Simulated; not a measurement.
# LiAlF4 (built on the sites of a database entry of RbAlF4): following an unstable mode, part 2 of 3

Aim: this structure of LiAlF4 (built on the sites of a database entry of RbAlF4) is to be tested for unstable modes, and one is followed downhill.

DFT PBEsol, scalar-relativistic, plane waves, PAW.

So far. Step 4 (The mode frozen in, largest atomic shift 0.6 Å): The run ends at a pressure of 0.14 GPa, with forces up to 0.67 eV/Å. Step 5 (Energy along the mode, all amplitudes (two of the runs …): The lowest of the steps tried is the last one, at 0.6 Å, 38.1 meV/atom below the parent; the bottom of the well need not coincide with a step.

The structure was built from a prototype and need not be the compound's stable phase.

## Step 6: Relaxing from the distorted cell

Starting from the lowest point found, all atoms and the cell are let go, so that strain and other modes of the same symmetry can join in.

The input, input.yaml:

```yaml
crystal:
  lattice:
    - [-3.5663032145, 0.0, 0.0]
    - [0.0, 0.0, -6.060049296]
    - [0.0, -7.132606429, 0.0]
  atoms:
    - { symbol: Li, position: [0.6682414433, 0.5, 0.25] }
    - { symbol: Li, position: [0.3317585567, 0.5, 0.75] }
    - { symbol: Al, position: [0.0, 0.0, 0.5] }
    - { symbol: Al, position: [0.0, 0.0, 1.0] }
    - { symbol: F, position: [0.5, 1.0, 0.5] }
    - { symbol: F, position: [0.5, 1.0, 1.0] }
    - { symbol: F, position: [-0.0021559958, 1.0, 0.25] }
    - { symbol: F, position: [0.0021559958, 1.0, 0.75] }
    - { symbol: F, position: [0.0, 0.7046544236, 0.0] }
    - { symbol: F, position: [0.0, 0.7046544236, 0.5] }
    - { symbol: F, position: [1.0, 0.2953455764, 0.0] }
    - { symbol: F, position: [1.0, 0.2953455764, 0.5] }
kpoints:
  mp_grid: { grid: [6, 4, 4] }
hamiltonian:
  xc: pbesol
scf:
  occupations: { method: fixed }
output:
  forces: true
  stress: true
  eigenvalues: true
  write_density: true
  write_potential: true
  elf: true
  volumetric_format: npy
relax:
  adjacent_minimum: "off"
  f_tol: 0.002
  max_steps: 120
  cell: { stress_tol: 0.03 }
```

Started as:

```console
$ dft run input.yaml --threads 8 --pin off --max-ram 14336MiB --backend cpu --events-out ev --progress --plain --runs-dir out
```

Numbers of over 12 decimals in the logs are rounded to 6 here.

What it wrote:

```text
[...]
Crystal: 12 atoms, lattice volume = 154.150 Å³
Basis set: ecut = 420 eV, 3017 PW (Γ), exchange–correlation on 48×90×96 points (8 copies of the dense FFT grid, shifted against one another)
Bands: 46, of which v1, the nominal top of the filled ones, is band 34 counted from 1 (33 counted from 0)
Symmetry: 8 space group operations
[...]
k-points: 36 of 96
[...]
SCF iter   1: F=—  HF=-7874.188950 eV  |F-HF|=—  |Δ(HF+E_count)|=         —  Δρ=1.16e-2  dr2=1.23e-1  ethr=1.77e-3  ⟨swp⟩=4.9  Hψ=6102  notcnv=0  defer=356
[...]
SCF iter   7: F=-7874.149244 eV  HF=-7874.149244 eV  |F-HF|=1.26e-8  |Δ(HF+E_count)|=   4.39e-7  Δρ=8.37e-6  dr2=5.48e-8  ethr=1.47e-10  ⟨swp⟩=16.1  Hψ=12768  notcnv=0
SCF 1 converged in 7 iterations: F = -7874.149244 eV  dr2 = 5.48e-8
[...]
relax step   1: F+E_penalty+E_count = -7874.14924391 eV  Δ(F+E_penalty+E_count) = +0.000e0 eV  max|allowed force component| = 6.670e-1 eV/Å  Δτ_max = 0.0000 Å  P = +0.140 GPa  Ω = 154.150 Å³  (7 SCF iters, dr2 threshold 1.00e-7 eV, accepted)
Crystal: 12 atoms, lattice volume = 154.851 Å³
Basis set: ecut = 420 eV, 3025 PW (Γ), exchange–correlation on 48×90×96 points (8 copies of the dense FFT grid, shifted against one another)
[...]
iter 1 solved again at ethr=1.36e-4 eV; its pass at ethr=3.10e-3 eV (dr2=9.22e-2 eV) is discarded
[...]
SCF iter   7: F=-7874.426751 eV  HF=-7874.426751 eV  |F-HF|=5.76e-7  |Δ(HF+E_count)|=   5.99e-6  Δρ=1.10e-5  dr2=2.10e-7  ethr=1.76e-9  ⟨swp⟩=16.1  Hψ=13576  notcnv=0
SCF 2 converged in 7 iterations: F = -7874.426751 eV  dr2 = 2.10e-7
relax step   2: F+E_penalty+E_count = -7874.42675111 eV  Δ(F+E_penalty+E_count) = -2.775e-1 eV  max|allowed force component| = 7.241e-1 eV/Å  Δτ_max = 0.1964 Å  P = -0.054 GPa  Ω = 154.851 Å³  energy of the carried Pulay correction = -2.943e-3 eV  (7 SCF iters, dr2 threshold 1.20e-6 eV, accepted)
Crystal: 12 atoms, lattice volume = 155.354 Å³
[...]
SCF iter   7: F=-7874.714713 eV  HF=-7874.714712 eV  |F-HF|=8.85e-7  |Δ(HF+E_count)|=   5.04e-6  Δρ=1.00e-5  dr2=1.60e-7  ethr=1.76e-9  ⟨swp⟩=16.1  Hψ=13742  notcnv=0
SCF 3 converged in 7 iterations: F = -7874.714713 eV  dr2 = 1.60e-7
relax step   3: F+E_penalty+E_count = -7874.71471327 eV  Δ(F+E_penalty+E_count) = -2.880e-1 eV  max|allowed force component| = 6.886e-1 eV/Å  Δτ_max = 0.1973 Å  P = -0.189 GPa  Ω = 155.354 Å³  energy of the carried Pulay correction = -5.046e-3 eV  (7 SCF iters, dr2 threshold 1.20e-6 eV, accepted)
[... from here on, the SCF cycles and remarks between the steps are left out ...]
relax step   4: F+E_penalty+E_count = -7875.01183304 eV  Δ(F+E_penalty+E_count) = -2.971e-1 eV  max|allowed force component| = 5.895e-1 eV/Å  Δτ_max = 0.1982 Å  P = +0.053 GPa  Ω = 154.247 Å³  energy of the carried Pulay correction = -4.075e-4 eV  (7 SCF iters, dr2 threshold 1.20e-6 eV, accepted)
relax step   5: F+E_penalty+E_count = -7875.21495609 eV  Δ(F+E_penalty+E_count) = -2.031e-1 eV  max|allowed force component| = 4.177e-1 eV/Å  Δτ_max = 0.1950 Å  P = +0.195 GPa  Ω = 155.001 Å³  energy of the carried Pulay correction = -3.568e-3 eV  (6 SCF iters, dr2 threshold 1.20e-6 eV, accepted)
relax step   6: F+E_penalty+E_count = -7875.34426524 eV  Δ(F+E_penalty+E_count) = -1.293e-1 eV  max|allowed force component| = 2.117e-1 eV/Å  Δτ_max = 0.2000 Å  P = -0.170 GPa  Ω = 155.512 Å³  energy of the carried Pulay correction = -5.703e-3 eV  (6 SCF iters, dr2 threshold 1.20e-6 eV, accepted)
relax step   7: F+E_penalty+E_count = -7875.38875666 eV  Δ(F+E_penalty+E_count) = -4.449e-2 eV  max|allowed force component| = 2.067e-2 eV/Å  Δτ_max = 0.1800 Å  P = +0.085 GPa  Ω = 155.185 Å³  energy of the carried Pulay correction = -4.338e-3 eV  (6 SCF iters, dr2 threshold 1.20e-6 eV, accepted)
relax step   8: F+E_penalty+E_count = -7875.38833045 eV  Δ(F+E_penalty+E_count) = +4.262e-4 eV  max|allowed force component| = 1.991e-2 eV/Å  Δτ_max = 0.0155 Å  P = -0.077 GPa  Ω = 155.359 Å³  energy of the carried Pulay correction = -5.065e-3 eV  (7 SCF iters, dr2 threshold 2.99e-8 eV, accepted)
relax step   9: F+E_penalty+E_count = -7875.38871501 eV  Δ(F+E_penalty+E_count) = -3.846e-4 eV  max|allowed force component| = 5.755e-4 eV/Å  Δτ_max = 0.0008 Å  P = +0.000 GPa  Ω = 155.279 Å³  energy of the carried Pulay correction = -4.732e-3 eV  (5 SCF iters, dr2 threshold 3.23e-8 eV, accepted)
relax step  10: F+E_penalty+E_count = -7875.39995340 eV  Δ(F+E_penalty+E_count) = -1.124e-2 eV  max|allowed force component| = 5.392e-4 eV/Å  Δτ_max = 0.0000 Å  P = +0.129 GPa  Ω = 155.279 Å³  stress off target by 4.64e-1 GPa  SCF on the basis re-selected at this cell (its energy is not comparable with the rows above)  (7 SCF iters)
relax step  11: F+E_penalty+E_count = -7875.39940407 eV  Δ(F+E_penalty+E_count) = +5.493e-4 eV  max|allowed force component| = 7.039e-4 eV/Å  Δτ_max = 0.0003 Å  P = +0.027 GPa  Ω = 155.548 Å³  energy of the carried Pulay correction = -1.168e-3 eV  (4 SCF iters, dr2 threshold 5.38e-7 eV, accepted)
relax step  12: F+E_penalty+E_count = -7875.39924571 eV  Δ(F+E_penalty+E_count) = +1.584e-4 eV  max|allowed force component| = 8.644e-4 eV/Å  Δτ_max = 0.0002 Å  P = +0.007 GPa  Ω = 155.589 Å³  energy of the carried Pulay correction = -1.341e-3 eV  (5 SCF iters, dr2 threshold 8.53e-9 eV, accepted)
relax step  13: F+E_penalty+E_count = -7875.40067487 eV  Δ(F+E_penalty+E_count) = -1.429e-3 eV  max|allowed force component| = 8.269e-4 eV/Å  Δτ_max = 0.0000 Å  P = +0.013 GPa  Ω = 155.589 Å³  stress off target by 3.37e-2 GPa  SCF on the basis re-selected at this cell (its energy is not comparable with the rows above)  (7 SCF iters)
relax step  14: F+E_penalty+E_count = -7875.40053537 eV  Δ(F+E_penalty+E_count) = +1.395e-4 eV  max|allowed force component| = 1.440e-4 eV/Å  Δτ_max = 0.0002 Å  P = +0.000 GPa  Ω = 155.622 Å³  energy of the carried Pulay correction = -1.429e-4 eV  (5 SCF iters, dr2 threshold 2.83e-9 eV, accepted)
[...]
SCF iter   8: F=-7875.400620 eV  HF=-7875.400620 eV  |F-HF|=1.46e-11  |Δ(HF+E_count)|=  3.64e-12  Δρ=2.36e-7  dr2=3.89e-11  ethr=1.00e-12  ⟨swp⟩=13.3  Hψ=10678  notcnv=0
SCF 15 converged in 8 iterations: F = -7875.400620 eV  dr2 = 3.89e-11
relax step  15: F+E_penalty+E_count = -7875.40062016 eV  Δ(F+E_penalty+E_count) = -8.479e-5 eV  max|allowed force component| = 1.440e-4 eV/Å  Δτ_max = 0.0000 Å  P = +0.001 GPa  Ω = 155.622 Å³  stress off target by 1.17e-3 GPa  SCF on the basis re-selected at this cell (its energy is not comparable with the rows above)  (8 SCF iters)
[...]
SCF converged after 8 iterations
Free energy (F): -7875.400620 eV
[...]
Internal energy: -7875.400620 eV  (E = F + TS)
E sigma→0 (E₀):  -7875.400620 eV
Fermi energy:    -0.500156 eV
[...]
--- Forces (eV/Å), atoms counted from 1 ---
  atom   1  Li     0.00001675     0.00000000     0.00000000
  atom   2  Li    -0.00001675    -0.00000000     0.00000000
  atom   3  Al    -0.00000000     0.00000000     0.00000000
  atom   4  Al    -0.00000000     0.00000000    -0.00000000
  atom   5  F      0.00000000    -0.00000000     0.00000000
  atom   6  F      0.00000000     0.00000000     0.00000000
  atom   7  F      0.00014399     0.00000000     0.00000000
  atom   8  F     -0.00014399    -0.00000000    -0.00000000
  atom   9  F      0.00000000    -0.00000000     0.00011767
  atom  10  F      0.00000000    -0.00000000     0.00011767
  atom  11  F      0.00000000     0.00000000    -0.00011767
  atom  12  F      0.00000000     0.00000000    -0.00011767
  max |Σ_I F_I| component: 2.63e-18 eV/Å
--- Stress (GPa, compression-positive) ---
        0.000945       0.000000       0.000000
        0.000000       0.001169      -0.000000
        0.000000      -0.000000       0.000352
  P = ⅓ Tr σ = 0.0008 GPa (0.008 kbar)
--- Band table (eV; the first three rows and the last of 36) ---
  k-point 0: bands = [... 30 lower, -1.1761, -1.1611, -1.1145, -1.0532, 5.9631, 9.0810, 9.5303, 9.6884, ... 8 higher]
  k-point 1: bands = [... 30 lower, -1.2277, -1.1874, -1.0594, -1.0036, 6.2330, 8.0222, 9.8921, 10.4023, ... 8 higher]
  k-point 2: bands = [... 30 lower, -1.2144, -1.2144, -0.9886, -0.9886, 6.9682, 6.9682, 10.4458, 10.4458, ... 8 higher]
  k-point 35: bands = [... 30 lower, -1.1472, -1.1472, -0.7772, -0.7772, 8.0272, 8.0272, 11.3674, 11.3674, ... 8 higher]
--- Relaxed structure (12 steps of the walk, 12 accepted, 3 SCFs on fresh bases) ---
  F+E_penalty+E_count = -7875.40062016 eV   max|allowed force component| = 1.440e-4 eV/Å   (the final SCF, on the basis selected at the relaxed cell)
  cell:  # Å, volume = 155.6223 Å³
    - [-3.675167, 0.0, 0.0]
    - [0.0, 0.0, -6.032258]
    - [0.0, -7.019640, 0.0]
  atoms:
    - { symbol: Li, position: [1.000005, 0.5, 0.250000] }
    - { symbol: Li, position: [-5.3819375949329076e-6, 0.5, 0.75] }
    - { symbol: Al, position: [-1.943822046398536e-18, 1.0026403050848785e-19, 0.500000] }
    - { symbol: Al, position: [-1.943822046398536e-18, 1.0026403050848785e-19, 1.000000] }
    - { symbol: F, position: [0.5, 1.0, 0.500000] }
    - { symbol: F, position: [0.5, 1.0, 1.000000] }
    - { symbol: F, position: [1.1305004091977665e-5, 1.0, 0.250000] }
    - { symbol: F, position: [-1.1305004091981556e-5, 1.0, 0.75] }
    - { symbol: F, position: [-1.9438220463985363e-18, 0.702575, 0] }
    - { symbol: F, position: [-1.9438220463985363e-18, 0.702575, 0.500000] }
    - { symbol: F, position: [1.0, 0.297425, 0] }
    - { symbol: F, position: [1.0, 0.297425, 0.500000] }
```

Wall time 38 s (8 threads of Arm Neoverse V1, shared host); peak memory 0.75 GiB; 4.8 min of CPU time.

The steps of the relaxation:

| step | energy less that of the first step (eV) | largest force component (eV/Å) | pressure (GPa) | volume (Å³) |
| --- | --- | --- | --- | --- |
| 1 | 0.0000 | 0.6670 | 0.14 | 154.15 |
| 2 | -0.2775 | 0.7241 | -0.05 | 154.85 |
| 3 | -0.5655 | 0.6886 | -0.19 | 155.35 |
| 4 | -0.8626 | 0.5895 | 0.05 | 154.25 |
| 5 | -1.0657 | 0.4177 | 0.20 | 155.00 |
| 6 | -1.1950 | 0.2117 | -0.17 | 155.51 |
| 7 | -1.2395 | 0.0207 | 0.08 | 155.18 |
| 8 | -1.2391 | 0.0199 | -0.08 | 155.36 |
| 9 | -1.2395 | 0.0006 | 0.00 | 155.28 |
| 10* | -1.2507 | 0.0005 | 0.13 | 155.28 |
| 11 | -1.2502 | 0.0007 | 0.03 | 155.55 |
| 12 | -1.2500 | 0.0009 | 0.01 | 155.59 |
| 13* | -1.2514 | 0.0008 | 0.01 | 155.59 |
| 14 | -1.2513 | 0.0001 | 0.00 | 155.62 |
| 15* | -1.2514 | 0.0001 | 0.00 | 155.62 |

Relaxation steps marked * repeat the geometry before them on a plane-wave basis chosen anew for their cell, so energy and pressure can jump there.

Forces are held to the 8 operations that the run works with; a distortion that breaks them can't arise in this run.

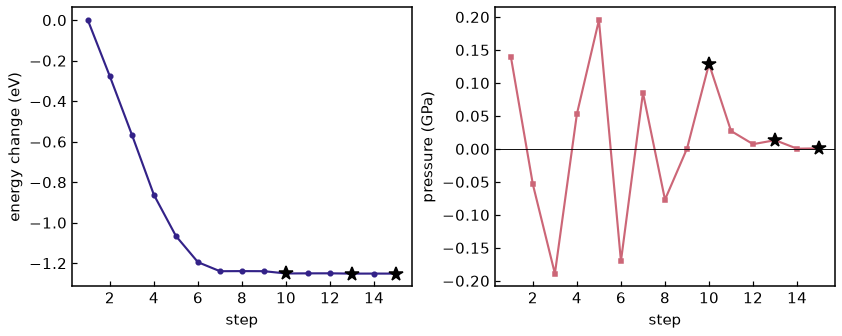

Energy and pressure along the relaxation. Stars mark steps on a basis chosen anew.

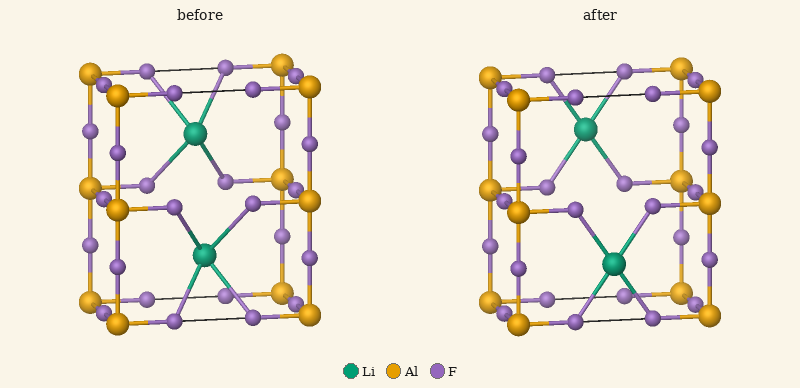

The structure before and after the relaxation, drawn at the same scale.

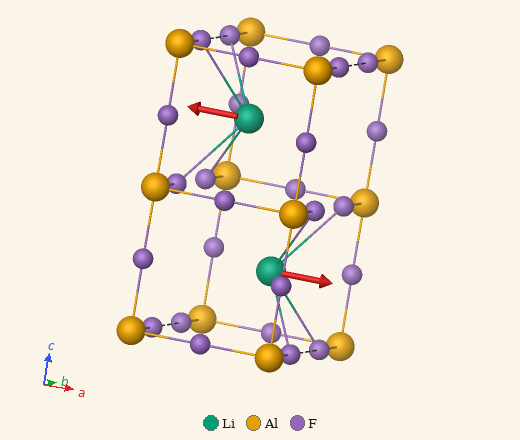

Displacements in the relaxation, scaled, measured against the changing cell; the longest in the cell stands for 1.22 Å. Some periodic images of atoms are drawn too.

| cell as run | before | after | change |
| --- | --- | --- | --- |
| a (Å) | 3.566 | 3.675 | +3.1 % |
| b (Å) | 6.060 | 6.032 | -0.5 % |
| c (Å) | 7.133 | 7.020 | -1.6 % |
| volume (Å³/atom) | 12.85 | 12.97 | +1.0 % |

The atoms that moved most (Å, as changes of fractional coordinates times the final cell):

| atom | dx | dy | dz | length |
| --- | --- | --- | --- | --- |
| Li1 | -1.219 | 0.000 | 0.000 | 1.219 |
| Li2 | 1.219 | 0.000 | 0.000 | 1.219 |
| F9 | 0.000 | 0.000 | 0.013 | 0.013 |
| F10 | 0.000 | 0.000 | 0.013 | 0.013 |
| F11 | 0.000 | 0.000 | -0.013 | 0.013 |
| F12 | 0.000 | 0.000 | -0.013 | 0.013 |
| F8 | 0.008 | 0.000 | 0.000 | 0.008 |
| F7 | -0.008 | 0.000 | 0.000 | 0.008 |

The relaxed structure:

```cif
data_structure
_symmetry_space_group_name_H-M 'P 1'
_symmetry_Int_Tables_number 1
_cell_length_a 3.6752
_cell_length_b 6.0323
_cell_length_c 7.0196
_cell_angle_alpha 90.000
_cell_angle_beta 90.000
_cell_angle_gamma 90.000
_cell_volume 155.62
loop_
_atom_site_label
_atom_site_type_symbol
_atom_site_fract_x
_atom_site_fract_y
_atom_site_fract_z
_atom_site_occupancy
Li1 Li 0.00001 0.50000 0.25000 1
Li2 Li 0.99999 0.50000 0.75000 1
Al3 Al 0.00000 0.00000 0.50000 1
Al4 Al 0.00000 0.00000 0.00000 1
F5 F 0.50000 0.00000 0.50000 1
F6 F 0.50000 0.00000 0.00000 1
F7 F 0.00001 0.00000 0.25000 1
F8 F 0.99999 0.00000 0.75000 1
F9 F 0.00000 0.70258 0.00000 1
F10 F 0.00000 0.70258 0.50000 1
F11 F 0.00000 0.29742 0.00000 1
F12 F 0.00000 0.29742 0.50000 1
```

Numbers from this step:

```yaml
pressure: 8.22e-4 GPa
gap_on_the_k_mesh: 6.463 eV
volume_per_atom: 12.97 Å³
```

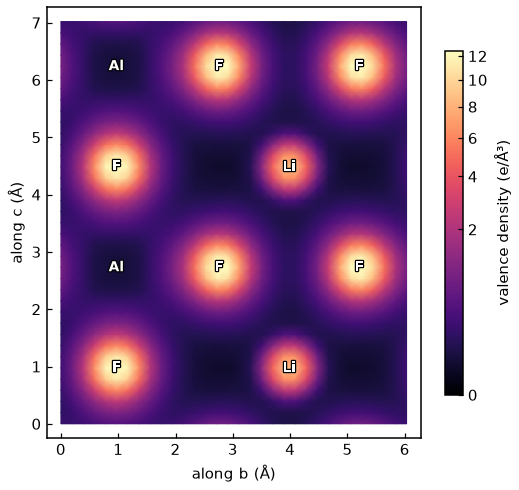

Valence density in the bc plane at fractional x = 0.000, with atoms of Li and Al and F within 0.2 Å of it. It is the smooth field of the valence electrons, not physical close to the nuclei. The map starts off the cell's origin, so that atoms lie inside it. The colour scale is stretched toward low values.

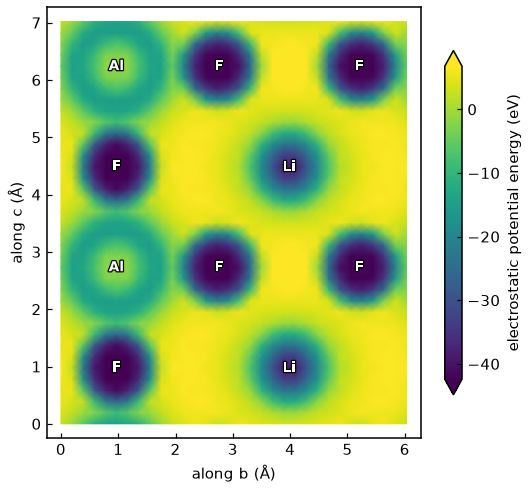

Electrostatic potential energy in the bc plane at fractional x = 0.000, with atoms of Li and Al and F within 0.2 Å of it. With pseudopotentials it is smooth inside the atoms' cores, unlike the true potential. The map starts off the cell's origin, so that atoms lie inside it.

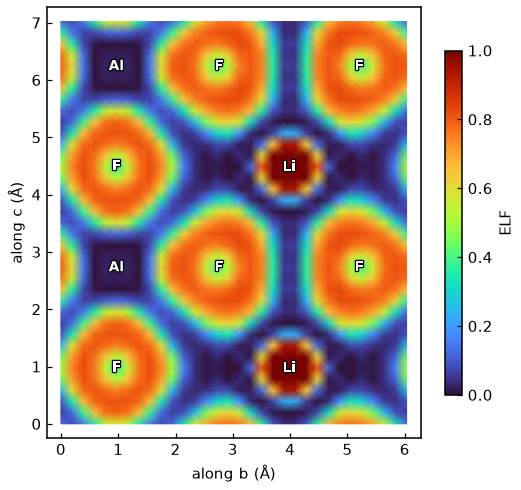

ELF in the bc plane at fractional x = 0.000, with atoms of Li and Al and F within 0.2 Å of it. It is the smooth field of the valence electrons, not physical close to the nuclei. The map starts off the cell's origin, so that atoms lie inside it.

The distorted start has space group Pmma; the relaxation ends in Pmmm.

## Step 7: The new phase in its own primitive cell

The relaxed structure is symmetrised, reduced to its primitive cell and relaxed tightly, as its phonons need.

System of this step: LiAlF4 (built on the sites of a database entry of RbAlF4). The structure is orthorhombic, space group Pmmm (No. 47). Conventional cell: a = 3.510 Å, b = 3.675 Å, c = 6.032 Å, α = 90.00°, β = 90.00°, γ = 90.00°. Li has 4 F at 2.14 Å nearest. Nearest to Al lie 6 F at 1.75 to 1.84 Å. F has 2 Al at 1.84 Å nearest. F has 2 Al at 1.75 Å nearest. Nearest to F lie 1 Al at 1.79 Å and 2 Li at 2.14 Å. Farther neighbours and most contacts between anions are not listed.

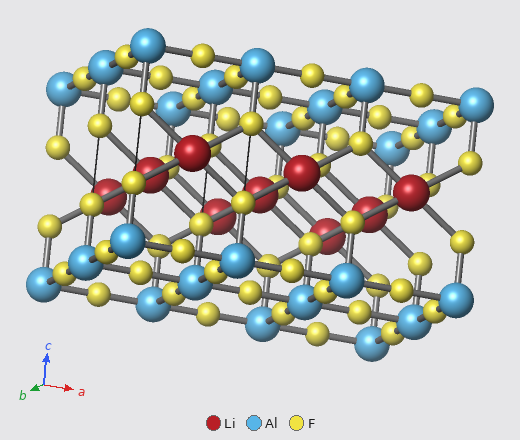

The cell of this step (lithium red, aluminium blue, fluorine yellow). 3×2×1 cells are drawn. Some periodic images of atoms are drawn too.

The input, input.yaml:

```yaml
crystal:
  lattice:
    - [3.509819937, 0.0, 0.0]
    - [0.0, 3.6751665264, 0.0]
    - [0.0, 0.0, 6.0322584464]
  atoms:
    - { symbol: Li, position: [0.5, 0.0, 0.5] }
    - { symbol: Al, position: [0.0, 0.0, 0.0] }
    - { symbol: F, position: [0.0, 0.5, 0.0] }
    - { symbol: F, position: [0.5, 0.0, 0.0] }
    - { symbol: F, position: [0.0, 0.0, 0.2974246956] }
    - { symbol: F, position: [0.0, 0.0, 0.7025753044] }
kpoints:
  mp_grid: { grid: [6, 6, 4] }
hamiltonian:
  xc: pbesol
scf:
  occupations: { method: fixed }
output:
  forces: true
  stress: true
  eigenvalues: true
relax:
  adjacent_minimum: "off"
  f_tol: 0.001
  max_steps: 60
  cell: { stress_tol: 0.01 }
```

What it wrote:

```text
[...]
Crystal: 6 atoms, lattice volume = 77.811 Å³
Basis set: ecut = 420 eV, 1527 PW (Γ), exchange–correlation on 48×50×90 points (8 copies of the dense FFT grid, shifted against one another)
Bands: 23, of which v1, the nominal top of the filled ones, is band 17 counted from 1 (16 counted from 0)
Symmetry: 8 space group operations
[...]
k-points: 48 of 144
[...]
cell:  # Å, volume = 77.8111 Å³
    - [3.509819937, 0.0, 0.0]
    - [0.0, 3.6751665264, 0.0]
    - [0.0, 0.0, 6.0322584464]
  atoms:
    - { symbol: Li, position: [0.500000, 0.0, 0.5] }
    - { symbol: Al, position: [0.0, 0.0, 0.0] }
    - { symbol: F, position: [0.0, 0.5, 0.0] }
    - { symbol: F, position: [0.500000, 0.0, 0.0] }
    - { symbol: F, position: [0.0, 0.0, 0.2974246956] }
    - { symbol: F, position: [0.0, 0.0, 0.7025753044] }
[key lines of the parts left out:]
SCF converged after 8 iterations
Free energy (F): -3937.700248 eV
Fermi energy:    -0.500161 eV
P = ⅓ Tr σ = 0.0011 GPa (0.011 kbar)
```

The job ended after 1.9 s (8 threads; peak memory 0.45 GiB).

Little changed from the start: no atom moved by 0.005 Å and no cell edge by 0.1 %.

This step gave:

| Quantity | Value |
| --- | --- |
| pressure | 0.001075 GPa |
| direct gap on mesh | 7.078 eV |

The largest force component left is 0.043 meV/Å and the pressure is 0.001 GPa, within the tolerances set. The cell now holds 12.97 Å³/atom.

(Part 2 of 3 ends here.)

[Logs are printed without paths, hosts, clocks, repeated set-up lines and the standing remarks that a program may print on its own settings, such as how far it seeks lower states.]

[Hosts, paths, dates, database ids (printed as entryN), source tags and the programs' standing remarks are cut or masked in the printed files.]
